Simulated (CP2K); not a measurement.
# CO (carbon monoxide) at HF-D4/Ahlrichs-pVDZ (NVT dynamics, lebedev grid 194, ngrids 5, radial grid 100)

Aim: a short trajectory of CO (carbon monoxide). 

Program for the calculation: CP2K 2026.2.

2 further runs of the same task are left out: 1 that didn't finish, 1 set aside as unsound or not needed. Runs told in other sessions of the task aren't counted.

## Step 1: The structure to begin with

CO has 2 atoms, charge 0, and is taken as a singlet. As SMILES, `[C-]#[O+]`. Geometry: relaxed at PBE0-D4/def2-TZVP. The run starts from this shape.

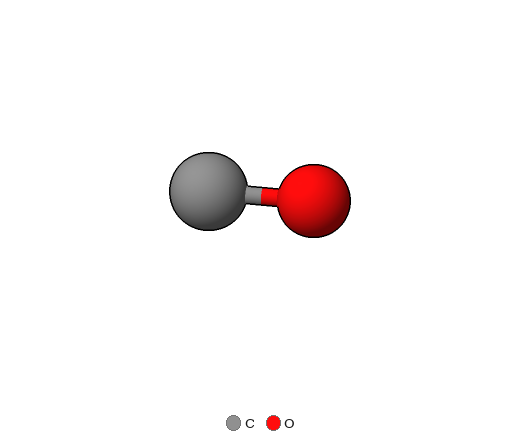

Viewed from a chosen angle; carbon grey, oxygen red.

## Step 2: A short trajectory at HF-D4/Ahlrichs-pVDZ (NVT dynamics, lebedev grid 194, ngrids 5, radial grid 100)

The input, molecule.xyz:

```xyz
2

C      0.479900    -0.155100     0.247200
O     -0.479900     0.155100    -0.247200
```

The input, qs.inp:

```
&global
  project_name qs
  run_type MD
  print_level LOW
  seed 8293
&end

&force_eval
  method Quickstep
  &dft
    basis_set_file_name EMSL_BASIS_SETS
    potential_file_name POTENTIAL
    charge 0
    multiplicity 1
    &qs
      method GAPW
      eps_default 1.0E-10
    &end
    &mgrid
      cutoff 220
      rel_cutoff 40
      ngrids 5
    &end
    &poisson
      periodic NONE
      poisson_solver MULTIPOLE
    &end
    &scf
      scf_guess ATOMIC
      eps_scf 1.0E-06
      max_scf 30
      &ot ON
        minimizer CG
        preconditioner FULL_ALL
      &end
      &outer_scf
        eps_scf 1.0E-06
        max_scf 5
      &end
    &end
    &xc
      &xc_functional NONE
      &end
      &hf
        fraction 1
        &screening
          eps_schwarz 1.0E-09
          screen_on_initial_p F
        &end
        &interaction_potential
          potential_type COULOMB
        &end
        &memory
          max_memory 1050
        &end
      &end
      &vdw_potential
        potential_type PAIR_POTENTIAL
        &pair_potential
          type DFTD4
          reference_functional HF
        &end
      &end
    &end
    &print
      &moments
        periodic F
        reference COM
        max_moment 1
      &end
      &mulliken OFF
      &end
      &hirshfeld OFF
      &end
    &end
  &end
  &subsys
    &cell
      abc [angstrom] 8 7.3 7.5
      periodic NONE
    &end
    &topology
      coord_file_name molecule.xyz
      coord_file_format XYZ
      &center_coordinates
      &end
    &end
    &kind C
      basis_set Ahlrichs-pVDZ
      potential ALL
      lebedev_grid 194
      radial_grid 100
    &end
    &kind O
      basis_set Ahlrichs-pVDZ
      potential ALL
      lebedev_grid 194
      radial_grid 100
    &end
  &end
&end

&motion
  &md
    ensemble NVT
    steps 15
    timestep 0.5
    temperature 300
    &thermostat
      type CSVR
      region GLOBAL
      &csvr
        timecon [fs] 50
      &end
    &end
  &end
  &print
    &trajectory
      &each
        md 1
      &end
    &end
    &forces ON
      &each
        md 1
      &end
    &end
    &restart OFF
    &end
    &restart_history OFF
    &end
  &end
&end
```

On the command line:

```console
$ OMP_NUM_THREADS=1 cp2k.psmp -i qs.inp -o qs.out
```

What it wrote:

```text
CP2K| version string:                                       CP2K version 2026.2
[...]
 GLOBAL| Method name                                                        CP2K
[...]
 GLOBAL| Run type                                                             MD
[...]
                             - Atoms:                                          2
[...]
                             - Spherical basis functions:                     28
[...]
 Number of electrons:                                                         14
[...]
     1 OT CG       0.15E+00    0.6     1.44472857       -98.6207306601 -9.86E+01
[...]
  *** SCF run converged in     7 steps ***
[...]
 ENERGY| Total FORCE_EVAL ( QS ) energy [hartree]           -112.648093982177699
[...]
 MD| Step number                                                               1
[...]
     5 OT CG       0.37E+00    0.1     0.00000076      -112.6476782871 -3.32E-10
  *** SCF run converged in     5 steps ***
[...]
  Overlap energy of the core charge distribution:               0.00003681002056
  Self energy of the core charge distribution:               -102.02286684691975
  Core Hamiltonian energy:                                    -14.00612728088088
  Hartree energy:                                              21.14089555256895
  Exchange-correlation energy:                                  0.00000000000000
  Hartree-Fock Exchange energy:                               -13.35063111914185
  Dispersion energy:                                           -0.00177115916993
[...]
  Dipole moment [Debye]
    X=  0.1724192E-01 Y= -0.5052480E-02 Z=  0.8729177E-02  Total=      0.0199752
  Decoupling Energy:                                               0.0000073075
 ENERGY| Total FORCE_EVAL ( QS ) energy [hartree]           -112.647678287100760
[...]
 MD| Temperature [K]                              65.417884           377.422947
[...]
```

It also wrote qs-1.ener:

```text
#     Step Nr.          Time[fs]        Kin.[a.u.]          Temp[K]            Pot.[a.u.]        Cons Qty[a.u.]        UsedTime[s]
         0            0.000000         0.000475022       300.000000000      -112.648093982      -112.647618960         0.000000000
         1            0.500000         0.000225805       142.606962245      -112.647913007      -112.647616763         6.911013853
         2            1.000000         0.000086422        54.579652205      -112.647842205      -112.647615918         1.156858635
         3            1.500000         0.000095916        60.575744717      -112.647874140      -112.647616296         1.035480385
         4            2.000000         0.000200380       126.549931528      -112.647981488      -112.647617588         1.035351188
         5            2.500000         0.000385178       243.258928723      -112.648180045      -112.647620021         1.026732053
         6            3.000000         0.000782757       494.349507193      -112.648433085      -112.647623257         1.022499426
         7            3.500000         0.001109308       700.582826982      -112.648661389      -112.647626344         0.769416831
         8            4.000000         0.001380501       871.854545993      -112.648816963      -112.647628727         1.028562772
         9            4.500000         0.001477359       933.025196496      -112.648837656      -112.647629376         1.027024914
        10            5.000000         0.001136876       717.993365784      -112.648724885      -112.647628142         0.900279498
        11            5.500000         0.000901447       569.307914298      -112.648513373      -112.647625339         1.029651560
        12            6.000000         0.000547005       345.460509745      -112.648241832      -112.647621416         0.904687876
        13            6.500000         0.000333425       210.574572002      -112.648007656      -112.647617931         1.026316322
        14            7.000000         0.000198253       125.206667228      -112.647794617      -112.647614688         1.029572811
        15            7.500000         0.000103583        65.417883716      -112.647678287      -112.647612887         1.026237212
```

Wall time 22 s (1 thread of Arm Neoverse V1, shared host); peak memory 0.29 GiB.

The path in brief:

| step | potential energy change (eV) | largest force (eV/Å) | temperature (K) |
| --- | --- | --- | --- |
| 0 | 0.0000 | 2.4228 | 300 |
| 1 | 0.0049 | 2.6870 | 143 |
| 2 | 0.0069 | 2.7828 | 55 |
| 3 | 0.0060 | 2.7401 | 61 |
| 4 | 0.0031 | 2.5907 | 127 |
| 5 | -0.0023 | 2.2851 | 243 |
| 6 | -0.0092 | 1.8130 | 494 |
| 7 | -0.0154 | 1.2236 | 701 |
| 8 | -0.0197 | 0.4910 | 872 |
| 9 | -0.0202 | 0.2667 | 933 |
| 10 | -0.0172 | 1.0246 | 718 |
| 11 | -0.0114 | 1.7140 | 569 |
| 12 | -0.0040 | 2.3289 | 345 |
| 13 | 0.0023 | 2.7591 | 211 |
| 14 | 0.0081 | 3.1038 | 125 |
| 15 | 0.0113 | 3.2784 | 65 |

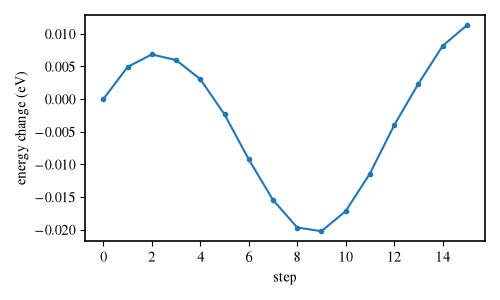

Energy along the run.

## Step 3: Outcome

At HF-D4/Ahlrichs-pVDZ (NVT dynamics, lebedev grid 194, ngrids 5, radial grid 100):

| quantity | value |
| --- | --- |
| potential energy of the last frame | -112.64768 Eh |

In words: The run spans only 8 fs, too short to be equilibrated. The temperature averages 480 K over its second half, against 300 K at the start.
